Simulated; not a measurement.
# Formation energy and levels of the antisite La_Li in LiLaSO (P4/nmm)

Wanted: the transition levels of a antisite in LiLaSO (P4/nmm), from a cell of 64 host atoms with 1 Li taken out and 1 La put in.

Main program and level: unnamed code; place-levels on PBEsol runs: charge-transition levels and formation energies with image-charge correction and potential alignment at the atomic sites.

## Step 1: Starting point

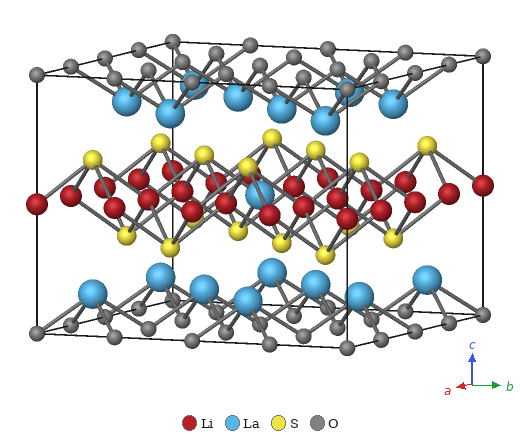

Start, viewed slightly off an axis; lithium red, lanthanum blue, sulfur yellow, oxygen grey. Bonds to atoms that aren't drawn are left out. Some periodic images of atoms are drawn too.

The cell holds 64 atoms: 15 Li, 17 La, 16 S and 16 O. Its edges and angles: a = 11.242 Å, b = 11.242 Å, c = 8.634 Å, α = 90.0°, β = 90.0°, γ = 90.0°. It derives from LiLaSO (space group P4/nmm). Nearest the centre at fractional (0.500, 0.500, 0.500): La51 at 0.00 Å, S12 at 2.43 Å, S41 at 2.43 Å, S26 at 2.43 Å, S59 at 2.43 Å, Li33 at 2.81 Å, Li18 at 2.81 Å, Li49 at 2.81 Å.

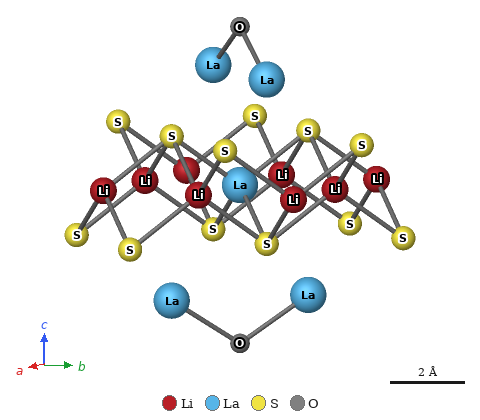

The atoms within 5 Å of the centre.

Structure file:

```xyz
64
Lattice="7.9492 7.9492 0.0000 -7.9492 7.9492 0.0000 0.0000 0.0000 8.6338" Properties=species:S:1:pos:R:3 pbc="T T T"
Li   -1.9873    1.9873    4.3169
Li    1.9873    1.9873    4.3169
Li    0.0000    0.0000    4.3169
Li    0.0000    3.9746    4.3169
La    0.0000    1.9873    7.3905
La    0.0000    5.9619    7.3905
La   -1.9873    3.9746    1.2434
La    1.9873    3.9746    1.2434
S    -1.9873    3.9746    5.7232
S     1.9873    3.9746    5.7232
S     0.0000    1.9873    2.9106
S     0.0000    5.9619    2.9106
O     0.0000    0.0000    0.0000
O     0.0000    3.9746    0.0000
O    -1.9873    1.9873    0.0000
O     1.9873    1.9873    0.0000
Li   -5.9619    5.9619    4.3169
Li   -1.9873    5.9619    4.3169
Li   -3.9746    3.9746    4.3169
Li   -3.9746    7.9492    4.3169
La   -3.9746    5.9619    7.3905
La   -3.9746    9.9365    7.3905
La   -5.9619    7.9492    1.2434
La   -1.9873    7.9492    1.2434
S    -5.9619    7.9492    5.7232
S    -1.9873    7.9492    5.7232
S    -3.9746    5.9619    2.9106
S    -3.9746    9.9365    2.9106
O    -3.9746    3.9746    0.0000
O    -3.9746    7.9492    0.0000
O    -5.9619    5.9619    0.0000
O    -1.9873    5.9619    0.0000
Li    1.9873    5.9619    4.3169
Li    5.9619    5.9619    4.3169
Li    3.9746    3.9746    4.3169
Li    3.9746    7.9492    4.3169
La    3.9746    5.9619    7.3905
La    3.9746    9.9365    7.3905
La    1.9873    7.9492    1.2434
La    5.9619    7.9492    1.2434
S     1.9873    7.9492    5.7232
S     5.9619    7.9492    5.7232
S     3.9746    5.9619    2.9106
S     3.9746    9.9365    2.9106
O     3.9746    3.9746    0.0000
O     3.9746    7.9492    0.0000
O     1.9873    5.9619    0.0000
O     5.9619    5.9619    0.0000
Li   -1.9873    9.9365    4.3169
Li    1.9873    9.9365    4.3169
La    0.0000    7.9492    4.3169
Li    0.0000   11.9238    4.3169
La    0.0000    9.9365    7.3905
La    0.0000   13.9111    7.3905
La   -1.9873   11.9238    1.2434
La    1.9873   11.9238    1.2434
S    -1.9873   11.9238    5.7232
S     1.9873   11.9238    5.7232
S     0.0000    9.9365    2.9106
S     0.0000   13.9111    2.9106
O     0.0000    7.9492    0.0000
O     0.0000   11.9238    0.0000
O    -1.9873    9.9365    0.0000
O     1.9873    9.9365    0.0000
```

Known beforehand: the electronic dielectric constant, (5.41, 5.41, 5.12), and the static one, (20.61, 20.61, 13.45), from a response run on this crystal (DFPT, PBEsol) at that run's own cell.

The cell's shortest repeat is 8.6 Å.

## Step 2: What was run first

Levels follow from differences of total energies between charge states, each relaxed by itself.

Random displacements of about 0.05 Å break the site symmetry at the start, so that the relaxation can reach a distorted minimum if there is one. Forces are taken at one point at (¼, ¼, ¼). The cell holds 1 electron fewer than the neutral one, with a uniform background that keeps it neutral on the whole. The electron count is odd, so at least one spin is unpaired; this run locks the moment at 1 μB.

The sampling was tested on the host first: at the k-points planned (1x1x1 shifted 0.25 0.25 0.25) its energy lies 0.000 eV an atom from the dense-mesh value, under the bound of 0.02 eV set for this test; that bounds the host's error, not the defect's.

One state's input; the others differ in charge, spin, start and seed, and in occupations where the table says so.

File qp1_M1.relax/input.yaml:

```yaml
crystal:
  lattice:
    - [3.9745914, 3.9745914, 0.0]
    - [-3.9745914, 3.9745914, 0.0]
    - [0.0, 0.0, 8.63382131]
  atoms:
    - { symbol: Li, position: [0.0, 0.5, 0.5] }
    - { symbol: Li, position: [0.5, 0.0, 0.5] }
    - { symbol: Li, position: [0.0, 0.0, 0.5] }
    - { symbol: Li, position: [0.5, 0.5, 0.5] }
    - { symbol: La, position: [0.25, 0.25, 0.85598973] }
    - { symbol: La, position: [0.75, 0.75, 0.85598973] }
    - { symbol: La, position: [0.25, 0.75, 0.14401027] }
    - { symbol: La, position: [0.75, 0.25, 0.14401027] }
    - { symbol: S, position: [0.25, 0.75, 0.66288714] }
    - { symbol: S, position: [0.75, 0.25, 0.66288714] }
    - { symbol: S, position: [0.25, 0.25, 0.33711286] }
    - { symbol: S, position: [0.75, 0.75, 0.33711286] }
    - { symbol: O, position: [0.0, 0.0, 0.0] }
    - { symbol: O, position: [0.5, 0.5, 0.0] }
    - { symbol: O, position: [0.0, 0.5, 0.0] }
    - { symbol: O, position: [0.5, 0.0, 0.0] }
  supercell: [2, 2, 1]
  defects: [{ substitution: { at: 50, symbol: La } }]
total_charge: 1
basis:
  ecutwfc: 420
  xc_grid: 2
hamiltonian:
  xc: pbesol
kpoints:
  mp_grid: { grid: [1, 1, 1], shift: [0.25, 0.25, 0.25] }
magnetization:
  spin_polarized: true
  initial_magnetization: 1
  spin_locking: { lock_magnetization: hard }
scf:
  occupations: { method: fixed }
  max_iter: 60
output:
  forces: true
  charged_corrections:
    epsilon: [5.41, 5.41, 5.12]
    static_epsilon: [20.61, 20.61, 13.45]
relax:
  f_tol: 0.02
  max_steps: 80
  random_displacement: { amplitude: 0.05, seed: 8976 }
checkpoint:
  write: "../qp1_M1.relax.run"
  compress: false
  write_wavefunctions: true
  write_every: 100000
```

Started as:

```console
dft run input.yaml --threads 4 --pin off --max-ram 7536MiB --backend cpu --events-out ev --progress --plain --runs-dir out
```

Defect states can disperse in a cell of this size, so the energy is taken again at a 2×2×2 shifted mesh, on the relaxed structure.

The run of this state that the levels use, under PBEsol:

File qp1_M1.point/input.yaml:

```yaml
crystal:
  checkpoint: "../qp1_M1.relax.run"
  host: checkpoint
total_charge: 1
basis:
  ecutwfc: 420
  xc_grid: 2
hamiltonian:
  xc: pbesol
kpoints:
  mp_grid: { grid: [2, 2, 2], shift: [0.5, 0.5, 0.5] }
magnetization:
  spin_polarized: true
  initial_magnetization: 1
  spin_locking: { lock_magnetization: hard }
scf:
  occupations: { method: fermi_dirac, width: 0.01 }
  max_iter: 60
output:
  forces: true
  eigenvalues: true
  charged_corrections:
    epsilon: [5.41, 5.41, 5.12]
    static_epsilon: [20.61, 20.61, 13.45]
    defect_position: [0.5, 0.5, 0.5]
  eigenstates: { localisation: true }
  populations: true
  efg: {}
checkpoint:
  read: "../qp1_M1.relax.run"
  write: "../qp1_M1.point.run"
  compress: false
  write_wavefunctions: false
  write_every: 100000
```

Relaxations under PBEsol at one point at (¼, ¼, ¼); times on 4 threads of Arm Neoverse V1, shared host:

```
charge  moment (μB)  occupations    outcome  steps  largest displacement against the far atoms (Å)     time
     0            0        fixed  converged     10                                            0.49  2.7 min
    +1            1        fixed  converged     11                                            0.37  6.8 min
    +2            0        fixed  converged      6                                            0.25     96 s
     0            2        fixed  converged     14                                            0.42   10 min
```

Single points under PBEsol at a 2×2×2 shifted mesh; times on 4 threads of Arm Neoverse V1, shared host:

```
charge  moment (μB)  occupations    outcome     time
     0            0  fermi-dirac  converged  2.1 min
    +1            1  fermi-dirac  converged  4.7 min
    +2            0  fermi-dirac  converged  1.9 min
     0            2  fermi-dirac  converged  5.1 min
```

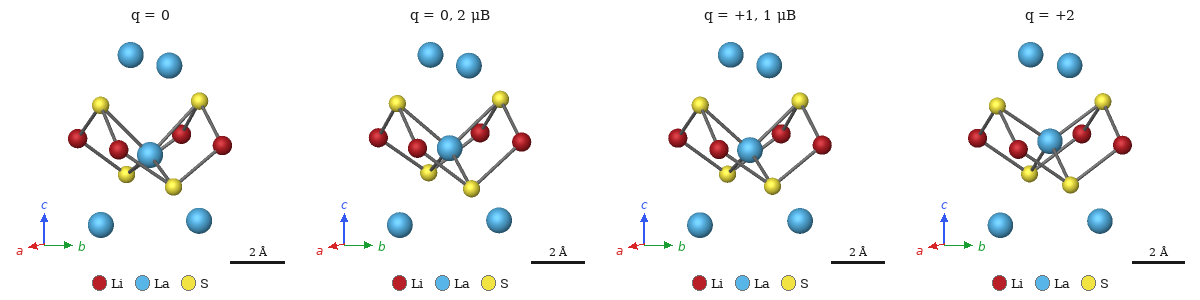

The structures near the centre after relaxation with PBEsol, by charge. Bonds to atoms that aren't drawn are left out.

Distances (Å) from La51 to the nearest atoms after relaxation with PBEsol:

```
charge  moment (μB)      1.      2.      3.      4.       5.       6.
     0            0  S 2.62  S 2.62  S 2.81  S 2.81  Li 3.02  Li 3.02
     0            2  S 2.60  S 2.71  S 2.73  S 2.80  Li 2.94  Li 2.95
    +1            1  S 2.62  S 2.63  S 2.73  S 2.73  Li 3.03  Li 3.03
    +2            0  S 2.63  S 2.63  S 2.63  S 2.63  Li 3.05  Li 3.05
```

## Step 3: Levels against the band edges, PBEsol

A charged cell interacts with its images and the background, and its potential has another zero than the host's. place-levels removes the first by a point-charge model, screened by the static dielectric constant since the ions have relaxed around the charge, and the second by comparing potentials at atoms far from the defect.

The host is a run of the defect-free crystal in the same cutoffs, grids and k-points, so that basis and sampling errors cancel in part in the differences. Its band edges come from a run of the primitive cell that searches the zone for them. The host is run in a cell of 16 atoms on a matching mesh. Chemical potentials are energies per atom of Li (bcc) and La (dhcp), run with the same functional and cutoff.

File levels.point.yaml:

```yaml
host:
  run: host.point.run
  levels_from: { run: edges.point.run }
states: [q0.point.run, qp1_M1.point.run, qp2.point.run, q0_M2.point.run]
geometry_from:
  q0.point.run: q0.relax.run
  qp1_M1.point.run: qp1_M1.relax.run
  qp2.point.run: qp2.relax.run
  q0_M2.point.run: q0_M2.relax.run
  host.point.run: host.relax.run
chemical_potentials:
  Li:
    energy: -202.99658
    dataset: "<sha256 of the dataset>"
  La:
    energy: -6161.276904
    dataset: "<sha256 of the dataset>"
epsilon: [5.41, 5.41, 5.12]
static_epsilon: [20.61, 20.61, 13.45]
vertical:
  - { from: qp1_M1.point.run, to: qp1_M1.point_neutral.run }
  - { from: qp2.point.run, to: qp2.point_neutral.run }
```

Started as:

```console
dft place-levels levels.point.yaml -- --threads 4 --pin off --max-ram 7536MiB
```

Numbers of over 12 decimals in the logs are rounded to 6 here.

The program printed:

```text
[... repeated set-up lines and file paths are left out, and long positions are rounded to six places ...]
(+2/+1) 2.252 eV above the valence edge, 0.815 eV under the conduction edge
(+1/0) 2.483 eV above the valence edge, 0.585 eV under the conduction edge
formation energy of charge +2: -1.325 eV with the Fermi level at the valence edge
formation energy of charge +1: +0.928 eV with the Fermi level at the valence edge
formation energy of charge 0: +3.411 eV with the Fermi level at the valence edge
vertical +1 to 0: no energy, since no alignment is typed
  the change from vertical[0].from (qp1_M1.point.run) to vertical[0].to (qp1_M1.point_neutral.run): by its spins about the atoms it stands at 0.500 0.500 0.442, with an rms radius of about 3.2 Å (1.8 1.8 2.1 Å across the planes of the cell's vectors); [...]
vertical +2 to 0: no energy, since no alignment is typed
  the change from vertical[1].from (qp2.point.run) to vertical[1].to (qp2.point_neutral.run): by its potential at epsilon [5.41, 5.41, 5.12] it stands at 0.500 0.499 0.500, with an rms radius of about 4.0 Å (2.5 2.5 2.0 Å across the planes of the cell's [...]
  edges by pbesol of host.levels_from (edges.point.run), its mesh sampled to repeats of 27.82 Å (the valence edge +0.136 eV and the conduction edge -0.265 eV from those of the host's own run), gap 3.068 eV; the host is sampled to repeats of 28.35 Å
  the defect's cells are sampled to repeats of 28.35 Å, like sampling
  charge +2: -131054.8140 eV with its correction of +1.346 eV, at epsilon [20.61, 20.61, 13.45], aligned at sites: +0.4512 eV, mean over 47 atomic sites at or beyond 4.32 Å from the defect at [0.5000, 0.5000, 0.5000], with +0.010865 for the charge's moments [...]
  charge +1: -131045.0972 eV with its correction of +0.559 eV, at epsilon [20.61, 20.61, 13.45], aligned at sites: +0.4484 eV, mean over 47 atomic sites at or beyond 4.32 Å from the defect at [0.5000, 0.5000, 0.5000], with +0.009707 for the charge's moments [...]
  charge 0: +0.000 eV for its dipole among its images, +0.012 omitted
  charge 0: states[3] (q0_M2.point.run) stands 0.164 eV higher, with a moment of 2.00 μB against 0.00
  of states[2] (qp2.point.run): it parts from the run at its places by a charge that spreads by about 2 Å along one vector (1.5 Å or more is wide), by its potential at epsilon [5.41, 5.41, 5.12], taken for that of held ions (one typed too small widens it), [...]
  of states[1] (qp1_M1.point.run): it parts from the run at its places by a charge that spreads by about 2.1 Å along one vector (1.5 Å or more is wide), by the spins about the atoms, where the cell does not tell a trapped carrier from a band state. [...]
  of states[0] (q0.point.run): its displacements don't fall off away from the defect: farther atoms stand 0.042 Å off the host's places. [...]
  of states[3] (q0_M2.point.run): its displacements don't fall off away from the defect: farther atoms stand 0.026 Å off the host's places. [...]
  of vertical[0].from (qp1_M1.point.run): its displacements don't fall off away from the defect: farther atoms stand 0.03 Å off the host's places. [...]
  of vertical[0].to (qp1_M1.point_neutral.run): its displacements don't fall off away from the defect: farther atoms stand 0.03 Å off the host's places. [...]
  of vertical[1].from (qp2.point.run): its displacements don't fall off away from the defect: farther atoms stand 0.014 Å off the host's places. [...]
  vertical[1].to (qp2.point_neutral.run): levels filled in part (TS 0.004 eV): its energy is of no whole electron's
  of vertical[1].to (qp2.point_neutral.run): its displacements don't fall off away from the defect: farther atoms stand 0.014 Å off the host's places. [...]
```

It took 0.42 s on 4 threads of Arm Neoverse V1, shared host.

(Part 1 of 2 ends here.)

[Logs are printed without paths, hosts, clocks, repeated set-up lines and the standing remarks that a program may print on its own settings, such as how far it seeks lower states.]

[Hosts, paths, dates, database ids (printed as entryN), source tags and the programs' standing remarks are cut or masked in the printed files.]

[Where a table of states has a column of steps, it counts the stored structures, which are thinned; the runs took as many ionic steps or more.]

[A defect's name tells the site on which it was built; relaxed atoms can leave that site.]

[For some hosts the program warned that the k-mesh of the response run may be too coarse for force constants and the static dielectric constant; such warnings are not shown here.]
